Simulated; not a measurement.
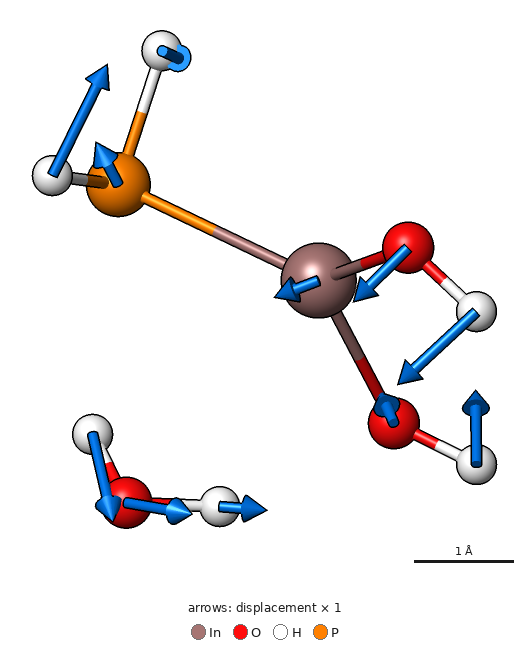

This is a relaxation of InPH6O3. The starting structure is drawn; blue arrows show the displacements, at their true length. The two geometries are superimposed by the best rigid fit.

Style: ball-and-stick. Shown at a tilt.

The run was meant to prepare an end point of a later path (reaction) calculation, from a guessed geometry; whether the relaxed structure still is that end point isn't judged here.

The calculation used an electronic-structure code, RKS B3LYP-D4/def2-SVP.

The input:
```yaml
crystal:
  periodic: [false, false, false]
  atoms:
    - { symbol: In, position_ang: [0.36702, 0.676532, -0.23878] }
    - { symbol: O, position_ang: [-0.639288, 0.112318, 2.721324] }
    - { symbol: H, position_ang: [-1.168929, -0.222775, 1.970898] }
    - { symbol: O, position_ang: [1.756657, -0.144445, -1.428461] }
    - { symbol: H, position_ang: [1.527779, -1.041379, -1.712841] }
    - { symbol: O, position_ang: [-1.385945, -0.328662, 0.024722] }
    - { symbol: H, position_ang: [-1.553855, -1.119879, -0.507859] }
    - { symbol: P, position_ang: [0.327518, 2.75389, 1.141307] }
    - { symbol: H, position_ang: [1.70492, 2.600631, 1.482754] }
    - { symbol: H, position_ang: [0.643064, 3.637723, 0.062561] }
    - { symbol: H, position_ang: [-0.887942, 1.066744, 2.744874] }
basis:
  gaussian: { orbitals: def2-SVP }
hamiltonian:
  xc: b3lyp
  dispersion: d4
relax:
  f_tol: 0.03
  max_steps: 50
```

Run as
```bash
dft run input.yaml --threads 4 --pin off --max-ram 5120MiB --backend cpu --events-out ev --progress --plain --runs-dir out
```

### Atoms of which element are displaced furthest, and by how much?

Hydrogen: up to 1.28 Å, against 0.89 Å for oxygen.

### What did the optimiser do to the structure, and how much energy did it gain?

Over 25 accepted moves (28 points after the start) the energy falls by 0.485 eV. The largest force component goes from 0.88 to 0.0096 eV/Å. The line search rejected the trial steps at points 7, 12, 22 of the run, counted from 0. The forces were under the threshold at step 23 (counted from 0), but the run went on from there. The atom that moves furthest after the best rigid fit is H9 (1.28 Å). Largest moves by element: H 1.28 Å, O 0.89 Å, P 0.55 Å, In 0.51 Å. Among the contacts that change: In1–O2 3.177 → 2.376 Å, In1–H3 2.837 → 2.404 Å, In1–O6 2.038 → 2.080 Å, O2–H3 0.978 → 1.002 Å. New bonds form, among them: In1–O2 (3.18 → 2.38 Å). Bond angles that change, for instance: O4–In1–P8 132.9° → 124.7°, O6–In1–P8 109.0° → 117.1°, H3–O2–H11 102.3° → 107.0°. Among other motions, groups turn about In1–P8 by about 60°, In1–O6 by about 35°. Cost: 49 s on 4 threads of Arm Neoverse V2, on a shared host, peak memory 0.3 GiB.
